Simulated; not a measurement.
# CuW2: a trial structure relaxed, part 2 of 3

Aim: relax CuW2 from this start, AlB2 type (P6/mmm, No. 191), and see where it ends.

DFT PBE, scalar-relativistic, plane waves, PAW.

**3. Coarse relaxation**

File input.yaml:

```yaml
crystal:
  lattice:
    - [3.5550677052, 0.0, 0.0]
    - [-1.7775338526, 3.0787789449, 0.0]
    - [0.0, 0.0, 3.8385282532]
  atoms:
    - { symbol: Cu, position: [0.0, 0.0, 0.0] }
    - { symbol: W, position: [0.3333333333, 0.6666666667, 0.5] }
    - { symbol: W, position: [0.6666666667, 0.3333333333, 0.5] }
basis:
  ecutwfc: 420
kpoints:
  mp_grid: { grid: [6, 6, 4] }
hamiltonian:
  xc: pbe
scf:
  occupations: { method: gaussian, width: 0.1 }
  lower_state_search: "off"
output:
  forces: true
  stress: true
  eigenvalues: true
relax:
  adjacent_minimum: "off"
  f_tol: 0.04
  max_steps: 70
  cell: { stress_tol: 0.4 }
```

Run with:

```
$ dft run input.yaml --threads 1 --pin off --max-ram 2560MiB --backend cpu --events-out ev --progress --plain --runs-dir out
```

Output:

```text
Warning: RAYON_NUM_THREADS=1 ignored (pool sized by the plan → 1); use --threads N
Engine: dft, aarch64-unknown-linux-gnu
Pseudopotentials: kind: paw
Pseudopotential: Cu, paw, valence charge 19, recommended cutoff 420 eV (normal), Cu.paw
Pseudopotential: W, paw, valence charge 14, recommended cutoff 420 eV (normal), W.paw
Functional definition: PBE
  parameter kappa = 0.804
  parameter beta = 0.06672455060314922
  exchange = pbe_x(kappa = kappa, mu = beta*pi^2/3)
  correlation = pbe_c(beta = beta)
Crystal: 3 atoms, lattice volume = 42.014 Å³
Basis set: ecut = 420 eV, 811 PW (Γ), exchange–correlation on 48×48×54 points (8 copies of the dense FFT grid, shifted against one another)
Bands: 29, of which v1, the nominal top of the filled ones, is band 24 counted from 1 (23 counted from 0)
Symmetry: 24 space group operations
Space group: P6/mmm (ITA 191), of the structure as read, at distance tolerance 3.5e-5 Å
k-points: 21 of 144
Non-local potential: Cu, projectors of the file, l = 0: 3, l = 1: 2, l = 2: 3, l = 3: 1
Non-local potential: W, projectors of the file, l = 0: 3, l = 1: 2, l = 2: 2, l = 3: 1
PAW form: soft (Blöchl's): semilocal exchange-correlation on the pseudo side does not see the compensation charge
PAW one-centre angular grid: Cu, 590 points (default); XC on 64 Gauss nodes
PAW one-centre angular grid: W, 590 points (default); XC on 64 Gauss nodes
Initial density: superposition of atomic densities (neutral atoms: chi_scale 0, normalization atom), corrected by the library's trained network
Initial wavefunctions: pseudopotential atomic-orbital guess
Functional: x = pbe(κ = 0.804, μ = 0.2195149727645171), c = pbe(β = 0.06672455060314922)
SCF iter   1: F=—  HF=-27384.288408 eV  |F-HF|=—  |Δ(HF+E_count)|=         —  Δρ=1.69e-2  dr2=1.30e-1  ethr=1.77e-3  ⟨swp⟩=5.3  Hψ=2377  notcnv=0
preconditioner: auto → Resta (q_TF=auto, 2.780 Å⁻¹)  ε∞=15.6  [insulator: Δε(μ)=0.155 eV  Ē_g=7.193 eV  σ=0.100 eV  W_gap=0.54  n_scr=20 (ndim 8)  ℏωp=27.5 eV  f_vac=0.000  D(μ)=1.24/eV (n_scr^D=8)  ε∞_Penn≈15.6]
SCF iter   2: F=—  HF=-27384.275751 eV  |F-HF|=—  |Δ(HF+E_count)|=   1.27e-2  Δρ=8.27e-3  dr2=4.69e-2  ethr=2.77e-4  ⟨swp⟩=1.5  Hψ=789  notcnv=0  defer=2
preconditioner: auto → Kerker (q_TF=auto, 2.780 Å⁻¹)  [metal: Δε(μ)=0.120 eV  Ē_g=7.248 eV  σ=0.100 eV  W_gap=0.48  n_scr=20 (ndim 8)  ℏωp=27.5 eV  f_vac=0.000  D(μ)=1.23/eV (n_scr^D=8)]
SCF iter   3: F=—  HF=-27384.265216 eV  |F-HF|=—  |Δ(HF+E_count)|=   1.05e-2  Δρ=6.44e-3  dr2=1.86e-2  ethr=9.98e-5  ⟨swp⟩=2.0  Hψ=841  notcnv=0  defer=2
SCF iter   4: F=—  HF=-27384.260605 eV  |F-HF|=—  |Δ(HF+E_count)|=   4.61e-3  Δρ=1.25e-3  dr2=6.40e-4  ethr=3.97e-5  ⟨swp⟩=2.0  Hψ=795  notcnv=0  defer=2
SCF iter   5: F=—  HF=-27384.260578 eV  |F-HF|=—  |Δ(HF+E_count)|=   2.65e-5  Δρ=3.28e-4  dr2=5.24e-5  ethr=1.36e-6  ⟨swp⟩=2.1  Hψ=886  notcnv=0  defer=7
SCF iter   6: F=—  HF=-27384.260600 eV  |F-HF|=—  |Δ(HF+E_count)|=   2.20e-5  Δρ=9.08e-5  dr2=2.70e-6  ethr=1.12e-7  ⟨swp⟩=2.0  Hψ=829  notcnv=0  defer=11
SCF iter   7: F=—  HF=-27384.260601 eV  |F-HF|=—  |Δ(HF+E_count)|=   1.19e-7  Δρ=2.73e-5  dr2=2.47e-7  ethr=5.74e-9  ⟨swp⟩=2.0  Hψ=1011  notcnv=0  defer=11
SCF iter   8: F=-27384.260601 eV  HF=-27384.260601 eV  |F-HF|=9.66e-9  |Δ(HF+E_count)|=   1.18e-7  Δρ=6.27e-6  dr2=1.34e-8  ethr=2.13e-10  ⟨swp⟩=8.6  Hψ=2450  notcnv=0
SCF 1 converged in 8 iterations: F = -27384.260601 eV  dr2 = 1.34e-8
relax step   1: F+E_penalty+E_count = -27384.26060069 eV  Δ(F+E_penalty+E_count) = +0.000e0 eV  max|allowed force component| = 2.961e-16 eV/Å  Δτ_max = 0.0000 Å  P = +109.546 GPa  Ω = 42.014 Å³  (8 SCF iters, dr2 threshold 1.00e-7 eV, accepted)
Crystal: 3 atoms, lattice volume = 46.279 Å³
Basis set: ecut = 420 eV, 901 PW (Γ), exchange–correlation on 48×48×54 points (8 copies of the dense FFT grid, shifted against one another)
Initial density: handed on by an earlier stage of this run
Initial wavefunctions: those handed on with the density
iter 1 solved again at ethr=1.45e-3 eV; its pass at ethr=3.10e-3 eV (dr2=6.80e-1 eV) is discarded
SCF iter   1: F=—  HF=-27387.566643 eV  |F-HF|=—  |Δ(HF+E_count)|=         —  Δρ=3.49e-2  dr2=6.81e-1  ethr=1.45e-3  ⟨swp⟩=1.0  Hψ=3422  notcnv=0
preconditioner: auto → Kerker (q_TF=auto, 2.735 Å⁻¹)  [metal: Δε(μ)=0.104 eV  Ē_g=6.731 eV  σ=0.100 eV  W_gap=0.45  n_scr=20 (ndim 8)  ℏωp=26.2 eV  f_vac=0.000  D(μ)=3.42/eV (n_scr^D=28)]
SCF iter   2: F=—  HF=-27387.485324 eV  |F-HF|=—  |Δ(HF+E_count)|=   8.13e-2  Δρ=1.00e-2  dr2=1.21e-1  ethr=1.45e-3  ⟨swp⟩=2.0  Hψ=851  notcnv=0
SCF iter   3: F=—  HF=-27387.455234 eV  |F-HF|=—  |Δ(HF+E_count)|=   3.01e-2  Δρ=8.28e-3  dr2=6.11e-2  ethr=2.58e-4  ⟨swp⟩=2.0  Hψ=1006  notcnv=0  defer=9
SCF iter   4: F=—  HF=-27387.444182 eV  |F-HF|=—  |Δ(HF+E_count)|=   1.11e-2  Δρ=3.29e-3  dr2=3.63e-3  ethr=1.30e-4  ⟨swp⟩=2.0  Hψ=849  notcnv=0  defer=9
SCF iter   5: F=—  HF=-27387.443961 eV  |F-HF|=—  |Δ(HF+E_count)|=   2.21e-4  Δρ=1.72e-3  dr2=1.18e-3  ethr=7.72e-6  ⟨swp⟩=2.0  Hψ=887  notcnv=0  defer=15
SCF iter   6: F=—  HF=-27387.443937 eV  |F-HF|=—  |Δ(HF+E_count)|=   2.38e-5  Δρ=2.28e-4  dr2=4.40e-5  ethr=2.51e-6  ⟨swp⟩=2.0  Hψ=781  notcnv=0  defer=15
SCF iter   7: F=—  HF=-27387.443921 eV  |F-HF|=—  |Δ(HF+E_count)|=   1.62e-5  Δρ=1.05e-4  dr2=5.48e-6  ethr=9.37e-8  ⟨swp⟩=2.0  Hψ=973  notcnv=0  defer=16
SCF iter   8: F=—  HF=-27387.443920 eV  |F-HF|=—  |Δ(HF+E_count)|=   1.28e-6  Δρ=4.25e-5  dr2=6.98e-7  ethr=1.17e-8  ⟨swp⟩=2.0  Hψ=934  notcnv=0  defer=16
SCF iter   9: F=-27387.443920 eV  HF=-27387.443920 eV  |F-HF|=9.17e-9  |Δ(HF+E_count)|=   8.36e-8  Δρ=4.71e-6  dr2=1.05e-8  ethr=6.38e-10  ⟨swp⟩=8.3  Hψ=2518  notcnv=0
SCF 2 converged in 9 iterations: F = -27387.443920 eV  dr2 = 1.05e-8
relax step   2: F+E_penalty+E_count = -27387.44391988 eV  Δ(F+E_penalty+E_count) = -3.183e0 eV  max|allowed force component| = 5.798e-16 eV/Å  Δτ_max = 0.0000 Å  P = +57.452 GPa  Ω = 46.279 Å³  energy of the carried Pulay correction = -2.779e-3 eV  (9 SCF iters, dr2 threshold 3.00e-7 eV, accepted)
Crystal: 3 atoms, lattice volume = 49.524 Å³
Basis set: ecut = 420 eV, 961 PW (Γ), exchange–correlation on 48×48×54 points (8 copies of the dense FFT grid, shifted against one another)
iter 1 solved again at ethr=9.58e-4 eV; its pass at ethr=3.10e-3 eV (dr2=4.50e-1 eV) is discarded
SCF iter   1: F=—  HF=-27389.457579 eV  |F-HF|=—  |Δ(HF+E_count)|=         —  Δρ=2.66e-2  dr2=4.49e-1  ethr=9.58e-4  ⟨swp⟩=1.1  Hψ=3527  notcnv=0
preconditioner: auto → Resta (q_TF=auto, 2.705 Å⁻¹)  ε∞=18.8  [insulator: Δε(μ)=0.212 eV  Ē_g=6.001 eV  σ=0.100 eV  W_gap=0.70  n_scr=20 (ndim 8)  ℏωp=25.3 eV  f_vac=0.000  D(μ)=2.29/eV (n_scr^D=20)  ε∞_Penn≈18.8]
SCF iter   2: F=—  HF=-27389.404939 eV  |F-HF|=—  |Δ(HF+E_count)|=   5.26e-2  Δρ=8.22e-3  dr2=8.11e-2  ethr=9.54e-4  ⟨swp⟩=2.0  Hψ=768  notcnv=0
SCF iter   3: F=—  HF=-27389.386077 eV  |F-HF|=—  |Δ(HF+E_count)|=   1.89e-2  Δρ=6.36e-3  dr2=2.94e-2  ethr=1.73e-4  ⟨swp⟩=2.0  Hψ=992  notcnv=0
SCF iter   4: F=—  HF=-27389.381863 eV  |F-HF|=—  |Δ(HF+E_count)|=   4.21e-3  Δρ=2.23e-3  dr2=1.32e-3  ethr=6.25e-5  ⟨swp⟩=2.0  Hψ=768  notcnv=0
SCF iter   5: F=—  HF=-27389.382023 eV  |F-HF|=—  |Δ(HF+E_count)|=   1.60e-4  Δρ=1.16e-3  dr2=5.63e-4  ethr=2.81e-6  ⟨swp⟩=2.0  Hψ=841  notcnv=0
SCF iter   6: F=—  HF=-27389.382016 eV  |F-HF|=—  |Δ(HF+E_count)|=   7.22e-6  Δρ=2.19e-4  dr2=2.29e-5  ethr=1.20e-6  ⟨swp⟩=2.1  Hψ=750  notcnv=0
SCF iter   7: F=—  HF=-27389.382000 eV  |F-HF|=—  |Δ(HF+E_count)|=   1.58e-5  Δρ=6.47e-5  dr2=1.66e-6  ethr=4.88e-8  ⟨swp⟩=2.0  Hψ=974  notcnv=0
SCF iter   8: F=-27389.382000 eV  HF=-27389.382000 eV  |F-HF|=3.53e-10  |Δ(HF+E_count)|=   1.39e-7  Δρ=5.04e-6  dr2=9.56e-9  ethr=6.38e-10  ⟨swp⟩=8.6  Hψ=2840  notcnv=0
SCF 3 converged in 8 iterations: F = -27389.382000 eV  dr2 = 9.56e-9
relax step   3: F+E_penalty+E_count = -27389.38200000 eV  Δ(F+E_penalty+E_count) = -1.938e0 eV  max|allowed force component| = 3.701e-16 eV/Å  Δτ_max = 0.0000 Å  P = +25.984 GPa  Ω = 49.524 Å³  energy of the carried Pulay correction = -4.725e-3 eV  (8 SCF iters, dr2 threshold 3.00e-7 eV, accepted)
[... from here on, the SCF cycles and remarks between the steps are left out ...]
relax step   4: F+E_penalty+E_count = -27390.54387499 eV  Δ(F+E_penalty+E_count) = -1.162e0 eV  max|allowed force component| = 2.961e-16 eV/Å  Δτ_max = 0.0000 Å  P = +8.925 GPa  Ω = 50.620 Å³  energy of the carried Pulay correction = -5.360e-3 eV  (8 SCF iters, dr2 threshold 3.00e-7 eV, accepted)
relax step   5: F+E_penalty+E_count = -27391.18353563 eV  Δ(F+E_penalty+E_count) = -6.397e-1 eV  max|allowed force component| = 5.921e-16 eV/Å  Δτ_max = 0.0000 Å  P = +1.677 GPa  Ω = 50.074 Å³  energy of the carried Pulay correction = -5.058e-3 eV  (7 SCF iters, dr2 threshold 3.00e-7 eV, accepted)
relax step   6: F+E_penalty+E_count = -27391.66938781 eV  Δ(F+E_penalty+E_count) = -4.859e-1 eV  max|allowed force component| = 3.947e-16 eV/Å  Δτ_max = 0.0000 Å  P = +0.195 GPa  Ω = 48.662 Å³  energy of the carried Pulay correction = -4.249e-3 eV  (7 SCF iters, dr2 threshold 3.00e-7 eV, accepted)
relax step   7: F+E_penalty+E_count = -27392.00057403 eV  Δ(F+E_penalty+E_count) = -3.312e-1 eV  max|allowed force component| = 1.480e-16 eV/Å  Δτ_max = 0.0000 Å  P = +1.351 GPa  Ω = 46.986 Å³  energy of the carried Pulay correction = -3.253e-3 eV  (7 SCF iters, dr2 threshold 3.00e-7 eV, accepted)
relax step   8: F+E_penalty+E_count = -27392.29841911 eV  Δ(F+E_penalty+E_count) = -2.978e-1 eV  max|allowed force component| = 2.282e-16 eV/Å  Δτ_max = 0.0000 Å  P = +4.730 GPa  Ω = 45.324 Å³  energy of the carried Pulay correction = -2.228e-3 eV  (6 SCF iters, dr2 threshold 3.00e-7 eV, accepted)
relax step   9: F+E_penalty+E_count = -27392.44059386 eV  Δ(F+E_penalty+E_count) = -1.422e-1 eV  max|allowed force component| = 5.243e-16 eV/Å  Δτ_max = 0.0000 Å  P = +8.978 GPa  Ω = 43.665 Å³  energy of the carried Pulay correction = -1.165e-3 eV  (6 SCF iters, dr2 threshold 3.00e-7 eV, accepted)
relax step  10: F+E_penalty+E_count = -27392.47261588 eV  Δ(F+E_penalty+E_count) = -3.202e-2 eV  max|allowed force component| = 2.961e-16 eV/Å  Δτ_max = 0.0000 Å  P = +2.852 GPa  Ω = 44.887 Å³  energy of the carried Pulay correction = -1.955e-3 eV  (6 SCF iters, dr2 threshold 3.00e-7 eV, accepted)
relax step  11: F+E_penalty+E_count = -27392.48292311 eV  Δ(F+E_penalty+E_count) = -1.031e-2 eV  max|allowed force component| = 5.181e-16 eV/Å  Δτ_max = 0.0000 Å  P = -2.889 GPa  Ω = 45.407 Å³  energy of the carried Pulay correction = -2.288e-3 eV  (6 SCF iters, dr2 threshold 3.00e-7 eV, accepted)
relax step  12: F+E_penalty+E_count = -27392.48996281 eV  Δ(F+E_penalty+E_count) = -7.040e-3 eV  max|allowed force component| = 1.974e-16 eV/Å  Δτ_max = 0.0000 Å  P = +0.019 GPa  Ω = 45.079 Å³  energy of the carried Pulay correction = -2.079e-3 eV  (6 SCF iters, dr2 threshold 3.00e-7 eV, accepted)
relax step  13: F+E_penalty+E_count = -27392.78332177 eV  Δ(F+E_penalty+E_count) = -2.934e-1 eV  max|allowed force component| = 1.480e-16 eV/Å  Δτ_max = 0.0000 Å  P = +8.991 GPa  Ω = 45.079 Å³  stress off target by 1.32e1 GPa  SCF on the basis re-selected at this cell (its energy is not comparable with the rows above)  (6 SCF iters)
relax step  14: F+E_penalty+E_count = -27392.84699718 eV  Δ(F+E_penalty+E_count) = -6.368e-2 eV  max|allowed force component| = 5.366e-16 eV/Å  Δτ_max = 0.0000 Å  P = +2.703 GPa  Ω = 46.212 Å³  energy of the carried Pulay correction = -6.031e-4 eV  (6 SCF iters, dr2 threshold 3.00e-7 eV, accepted)
relax step  15: F+E_penalty+E_count = -27392.85388827 eV  Δ(F+E_penalty+E_count) = -6.891e-3 eV  max|allowed force component| = 1.850e-16 eV/Å  Δτ_max = 0.0000 Å  P = -0.363 GPa  Ω = 46.841 Å³  energy of the carried Pulay correction = -9.682e-4 eV  (6 SCF iters, dr2 threshold 3.00e-7 eV, accepted)
relax step  16: F+E_penalty+E_count = -27392.85405789 eV  Δ(F+E_penalty+E_count) = -1.696e-4 eV  max|allowed force component| = 1.974e-16 eV/Å  Δτ_max = 0.0000 Å  P = +0.004 GPa  Ω = 46.759 Å³  energy of the carried Pulay correction = -9.200e-4 eV  (6 SCF iters, dr2 threshold 3.00e-7 eV, accepted)
Basis set: ecut = 420 eV, 927 PW (Γ), exchange–correlation on 64×64×36 points (8 copies of the dense FFT grid, shifted against one another)
iter 1 solved again at ethr=4.43e-8 eV; its pass at ethr=3.10e-3 eV (dr2=2.08e-5 eV) is discarded
SCF iter   1: F=—  HF=-27392.854517 eV  |F-HF|=—  |Δ(HF+E_count)|=         —  Δρ=5.64e-4  dr2=3.67e-6  ethr=4.43e-8  ⟨swp⟩=3.0  Hψ=3786  notcnv=0
preconditioner: auto → none  [metal: Δε(μ)=0.090 eV  Ē_g=5.606 eV  σ=0.100 eV  W_gap=0.45  n_scr=8 (ndim 8)  ℏωp=26.0 eV  f_vac=0.000  D(μ)=2.78/eV (n_scr^D=32)]
SCF iter   2: F=—  HF=-27392.854742 eV  |F-HF|=—  |Δ(HF+E_count)|=   2.24e-4  Δρ=2.82e-4  dr2=9.29e-7  ethr=7.82e-9  ⟨swp⟩=1.0  Hψ=609  notcnv=0
SCF iter   3: F=—  HF=-27392.854821 eV  |F-HF|=—  |Δ(HF+E_count)|=   7.90e-5  Δρ=2.44e-5  dr2=1.19e-7  ethr=1.98e-9  ⟨swp⟩=2.5  Hψ=818  notcnv=0
iter 4 did not close the SCF: its close was put off for the readings that it lacked (scf_convergence_deferred on its scf_iter line)
SCF iter   4: F=-27392.854821 eV  HF=-27392.854821 eV  |F-HF|=2.49e-9  |Δ(HF+E_count)|=   9.45e-8  Δρ=2.60e-6  dr2=6.96e-10  ethr=2.54e-10  ⟨swp⟩=2.0  Hψ=1022  notcnv=0
iter 5 did not close the SCF: its close was put off for the readings that it lacked (scf_convergence_deferred on its scf_iter line)
SCF iter   5: F=-27392.854821 eV  HF=-27392.854821 eV  |F-HF|=0.00e0  |Δ(HF+E_count)|=   2.65e-9  Δρ=2.20e-7  dr2=7.74e-12  ethr=1.48e-12  ⟨swp⟩=2.7  Hψ=1093  notcnv=0
SCF iter   6: F=-27392.854821 eV  HF=-27392.854821 eV  |F-HF|=7.28e-12  |Δ(HF+E_count)|=  3.64e-12  Δρ=4.08e-8  dr2=4.94e-13  ethr=1.00e-12  ⟨swp⟩=1.5  Hψ=1351  notcnv=0
SCF 17 converged in 6 iterations: F = -27392.854821 eV  dr2 = 4.94e-13
relax step  17: F+E_penalty+E_count = -27392.85482082 eV  Δ(F+E_penalty+E_count) = -7.629e-4 eV  max|allowed force component| = 1.419e-16 eV/Å  Δτ_max = 0.0000 Å  P = -0.021 GPa  Ω = 46.759 Å³  stress off target by 3.21e-2 GPa  SCF on the basis re-selected at this cell (its energy is not comparable with the rows above)  (6 SCF iters)
basis re-selected at this cell: Δ(F+E_penalty+E_count) = -7.629e-4 eV, ΔP = -0.025 GPa vs the last step (what re-selecting the basis moved, of the pressure what is left beyond the Pulay correction that the steps carried, after the strain that the cell walked since its last selection, with what the two solves' SCF thresholds leave and, on support functions, any second-order correction that the steps lacked; it is no measure of the basis error at this ecutwfc). The dense FFT grid was sized anew with the basis: this SCF ran on 32×32×18 points, the steps before it on 30×30×18, so part of this shift can come from that change (see relax.cell in the input reference). This SCF's stress stands 3.21e-2 GPa from its target on what of the cell is left free (relax.cell.stress_tol is 4.00e-1 GPa) and its largest allowed force component is 1.42e-16 eV/Å (relax.f_tol is 4.00e-2 eV/Å): within both
SCF converged after 6 iterations
Free energy (F): -27392.854821 eV
Harris-Foulkes:  -27392.854821 eV  (|F-HF|=7.28e-12)
Internal energy: -27392.840927 eV  (E = F + TS)
E sigma→0 (E₀):  -27392.847874 eV
Entropy (-TS):   -0.013893 eV (-4.631 meV/atom)
Fermi energy:    19.387667 eV
--- Per-component energies (eV) ---
  E_band       = -560.597416
  E_kinetic    = 1197.681837
  E_local      = -5905.166329  (includes V_loc(G=0)·N_el)
  E_nonlocal   = 392.385276
  E_hartree    = 2522.599467
  E_xc         = -621.597495
  E_vxc        = -590.768190  (∫ρ·V_xc dr)
  E_paw        = -18787.170130  (= ΣΔE_a)
  E_vpaw       = -699.929085  (= ΣTr[D̂ρ^β])
  E_aug_tail   = 0.000158  (compensation charges beyond the density's cutoff)
  E_ewald      = -6191.573712
  E_smearing   = -0.013893  (= −TS)
  E_closure    = 0.000000  (closes the sum)
  Σ components = -27392.854821   (vs F -27392.854821, Δ=0.00e0)
--- Forces (eV/Å), atoms counted from 1 ---
  atom   1  Cu    -0.00000000    -0.00000000     0.00000000
  atom   2  W     -0.00000000    -0.00000000    -0.00000000
  atom   3  W      0.00000000     0.00000000     0.00000000
  max |Σ_I F_I| component: 3.70e-17 eV/Å
--- Stress (GPa, compression-positive) ---
       -0.032127      -0.000000      -0.000000
       -0.000000      -0.032127      -0.000000
       -0.000000      -0.000000       0.001210
  P = ⅓ Tr σ = -0.0210 GPa (-0.210 kbar)
--- Band table (eV; the first three rows and the last of 21) ---
  k-point 0: bands = ["-93.4241", "-54.5754", "-54.4009", "-50.8161", "-50.8161", "-50.7147", "-19.2347", "-19.2347", "-18.4175", "-18.2788", "-18.2788", "-18.2135", "10.2587", "14.6141", "16.0879", "16.0879", "16.3028", "16.4977", "16.5787", "16.5787", "16.8191", "16.8191", "18.3997", "18.3997", "20.8492", "20.8492", "23.4289", "23.4289", "23.7009"]
  k-point 1: bands = ["-93.4230", "-54.5356", "-54.3628", "-50.8148", "-50.8148", "-50.7304", "-19.1663", "-19.1663", "-18.9897", "-18.7389", "-18.2263", "-18.2263", "11.8835", "15.4558", "15.4558", "15.7518", "15.7518", "15.8285", "17.7689", "17.9673", "17.9673", "18.0514", "18.0514", "19.4926", "19.4926", "19.7600", "21.2980", "21.2980", "24.2748"]
  k-point 2: bands = ["-93.4219", "-54.4955", "-54.3244", "-50.8135", "-50.8135", "-50.7460", "-19.5238", "-19.2331", "-19.0968", "-19.0968", "-18.1733", "-18.1733", "14.4099", "14.5108", "14.5108", "15.4252", "15.4252", "15.9126", "17.6861", "17.6861", "18.3251", "18.3251", "18.7171", "19.5398", "19.5398", "20.3277", "20.3277", "24.8342", "26.1999"]
  k-point 20: bands = ["-93.4218", "-54.4105", "-54.4105", "-50.8135", "-50.8135", "-50.7461", "-19.3792", "-19.3792", "-19.2107", "-18.6414", "-18.6414", "-18.0464", "13.5473", "15.5620", "15.5620", "15.8616", "15.8616", "15.9251", "16.4269", "16.4269", "17.5216", "17.8615", "17.8615", "20.5233", "21.2699", "22.6150", "22.6150", "24.1790", "24.7785"]
--- Relaxed structure (15 steps of the walk, 15 accepted, 2 SCFs on fresh bases) ---
  F+E_penalty+E_count = -27392.85482082 eV   max|allowed force component| = 1.419e-16 eV/Å   (the final SCF, on the basis selected at the relaxed cell)
  cell:  # Å, volume = 46.7592 Å³
    - [4.488353404030017, -8.206287818845411e-34, 3.2825151275381666e-34]
    - [-2.2441767020150083, 3.887028069052355, -6.189643945776711e-34]
    - [1.0987156116440772e-33, -4.253092690235139e-34, 2.68016874003005]
  atoms:
    - { symbol: Cu, position: [-8.54780200417323e-35, -3.1005990307921684e-35, 9.527332599005406e-36] }
    - { symbol: W, position: [0.33333333333333337, 0.6666666666666667, 0.5] }
    - { symbol: W, position: [0.6666666666666666, 0.33333333333333337, 0.5] }
```

Run time: 28 s. Hardware: 1 thread of Arm Neoverse V2, shared host; peak memory 0.33 GiB.

The steps of the relaxation:

```csv
step,E - E(step 1) (eV/cell),largest force component (eV/Å),pressure (GPa),volume (Å³)
1,0.0000,0.0000,109.55,42.01
2,-3.1833,0.0000,57.45,46.28
3,-5.1214,0.0000,25.98,49.52
4,-6.2833,0.0000,8.92,50.62
5,-6.9229,0.0000,1.68,50.07
6,-7.4088,0.0000,0.19,48.66
7,-7.7400,0.0000,1.35,46.99
8,-8.0378,0.0000,4.73,45.32
9,-8.1800,0.0000,8.98,43.66
10,-8.2120,0.0000,2.85,44.89
11,-8.2223,0.0000,-2.89,45.41
12,-8.2294,0.0000,0.02,45.08
13,-8.5227,0.0000,8.99,45.08
14,-8.5864,0.0000,2.70,46.21
15,-8.5933,0.0000,-0.36,46.84
16,-8.5935,0.0000,0.00,46.76
17,-8.5942,0.0000,-0.02,46.76
```

Step 1 is the start. Steps 13, 17 each repeat the geometry before them on a plane-wave basis chosen anew, so the energy can jump there without any move.

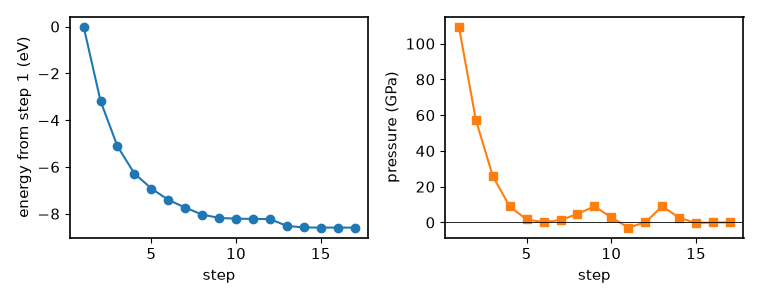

Energy and pressure along the relaxation.

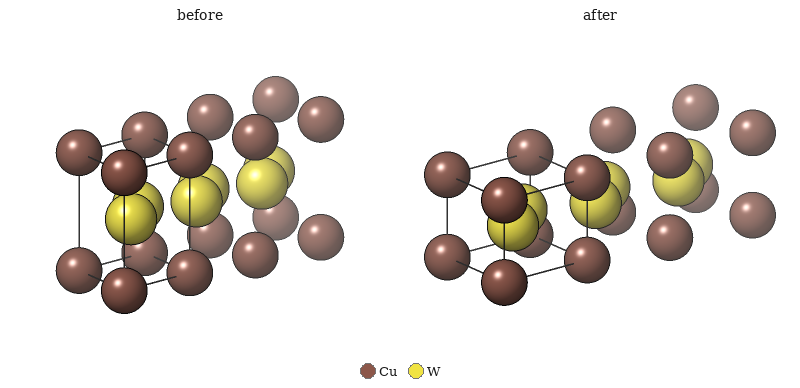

Before and after, at one scale.

|  | before | after | change |
| --- | --- | --- | --- |
| a (Å) | 3.555 | 4.488 | +26.3 % |
| b (Å) | 3.555 | 4.488 | +26.3 % |
| c (Å) | 3.839 | 2.680 | -30.2 % |
| volume (Å³/atom) | 14.00 | 15.59 | +11.3 % |
| shortest distance (Å) | 2.053 | 2.591 | +26.3 % |
| space group (0.01 Å) | P6/mmm | P6/mmm | same |

The run keeps the 24 symmetry operations of the start, so it could not have lowered the symmetry.

[end of part 2 of 3]
